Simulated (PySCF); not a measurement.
# C₅H₁₀N (SMILES C=N[C](C)CC) (doublet): what the fields show

The calculation's input:

```
{"job": {"kind": "epr", "basis": "pcH-1"}, "charge": 0, "multiplicity": 2}
C      2.325335    -1.120959    -0.313487
N      1.184524    -0.732173    -0.789493
C      0.335486     0.124873    -0.306961
C      0.697652     1.147216     0.728681
C     -1.058954     0.110730    -0.847168
C     -2.074381    -0.312274     0.219400
H      2.611229    -1.024863     0.729763
H      2.990159    -1.645554    -0.977661
H      0.639034     0.704524     1.726157
H      1.721305     1.490322     0.581311
H      0.023485     1.998636     0.688005
H     -1.100860    -0.584666    -1.686014
H     -1.323455     1.109277    -1.208560
H     -3.076926    -0.327192    -0.201418
H     -2.062515     0.379114     1.058681
H     -1.838717    -1.308067     0.587355
```

Launched as:

```sh
OMP_NUM_THREADS=1 python probes_run.py task.json out
```

Geometry: GFN2-xTB.

Level of theory: UKS B3LYP, pcH-1 on C H N, non-relativistic, mean-field spin-orbit, GIAO (PySCF 2.14.0, density-fitted response routines).

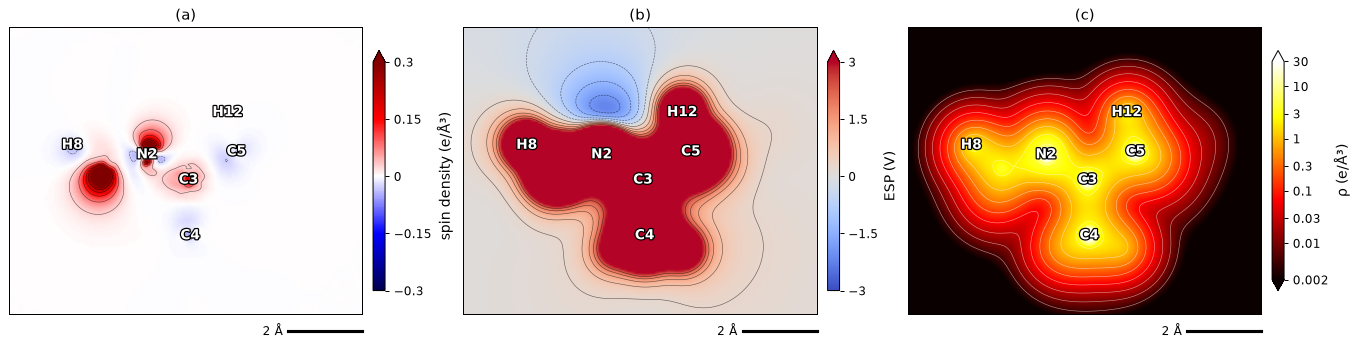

Figure 1. (a) spin density; (b) electrostatic potential; (c) total electron density on the plane of atoms C4, C3 and C5.

Q: Read the bonding off the picture.

A: The plane passes through N, C and H nuclei.
C–N (1.30 Å): the density is about 2.6 e/Å³ at the midpoint.
C–C (1.50 Å): ρ at the midpoint is about 1.8 e/Å³.
C–H (1.09 Å): ρ at the midpoint is about 2 e/Å³.
The unpaired spin (1 electron) lies mostly on C1 (about 0.4) and C3 (about 0.3), in electrons by Hirshfeld's partition.
In this plane, outside the dense part of the molecule, the potential is most negative (−2.2 V) near N2.

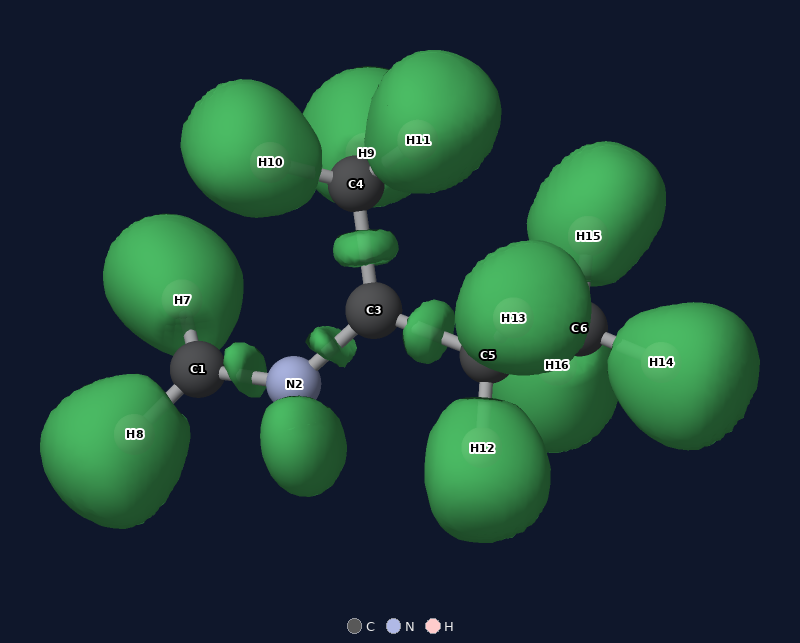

Figure 2. Isosurface of the ELF at 0.85 (green), seen across its widest extent. Core shells and regions of very low density are left out.

Q: Describe the localisation domains.

A: At this value the surface marks out three regions between bonded C–C atoms (shared pairs), two regions between bonded C–N atoms (shared pairs), ten regions around hydrogen nuclei and one lobe on N, pointing away from the bonds (non-bonding electrons). Along the contacts the grid gives the following. C–N (1.30 Å): the ELF peaks at about 0.90 between the atoms (a covalent bond). C–C (1.50 Å): the ELF peaks at about 0.95 between the atoms, as expected for a covalent bond.

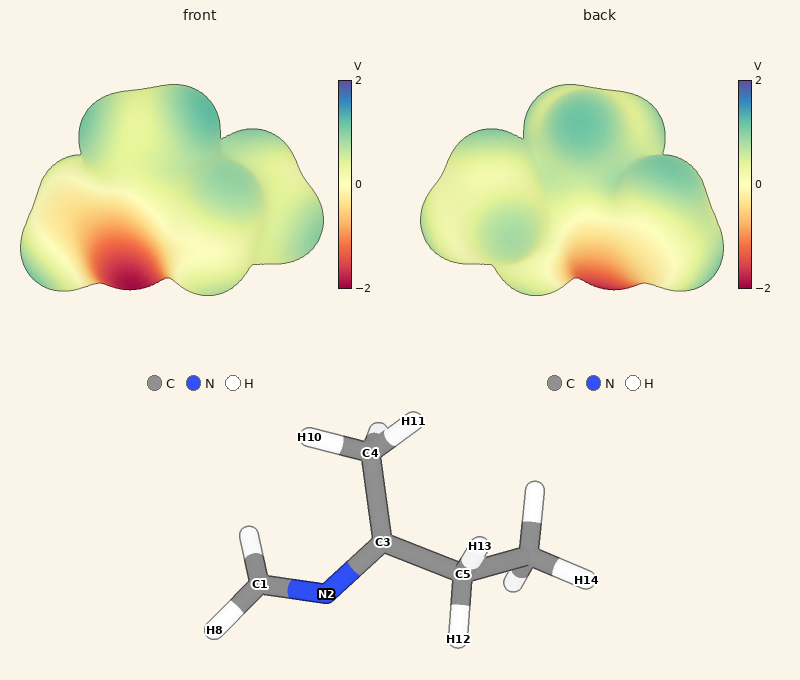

Figure 3. The molecular electrostatic potential painted on the density surface at 0.004 e/bohr³, seen from the front and from behind; red is negative and blue positive. The bare structure is drawn below in the same view.

Q: Which sites attract a positive test charge, and which a negative one?

A: A positive charge is drawn to the negative regions and a negative charge to the positive ones. The most negative region (about −1.9 V) lies over N2, the most positive (about +1.2 V) over H9 and H11. N2 is a likely acceptor of a hydrogen bond.

Run time: the PySCF run behind this (16 atoms in its input) took 75 s on one thread of Arm Neoverse N1, with a peak memory of 0.92 GiB. The host was shared with other jobs, which can slow a run.
